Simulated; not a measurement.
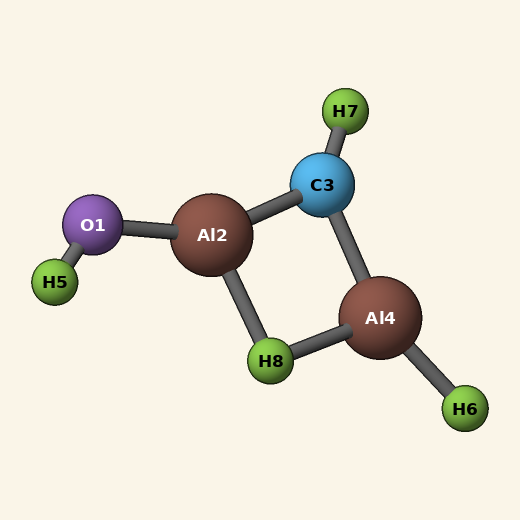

The questions are on Mulliken charges. The geometry was computed by an optimisation with PBE-D4/def2-SVP. No frequency run is at hand to confirm it as a minimum. Level of theory: RKS PBE-D4/def2-SVP.

Give the Mulliken charges atom by atom.

```tsv
atom	value (e)
O1	−0.39
Al2	0.48
C3	−0.39
Al4	0.35
H5	0.19
H6	−0.09
H7	0.04
H8	−0.19
```

Mulliken values depend strongly on the basis set and can even reverse the polarity of a bond.

Cost: the run behind this (8 atoms in its input) needed 41 s on 2 threads of Arm Neoverse V2. The host was shared, so the time is rough. The program was a development build.
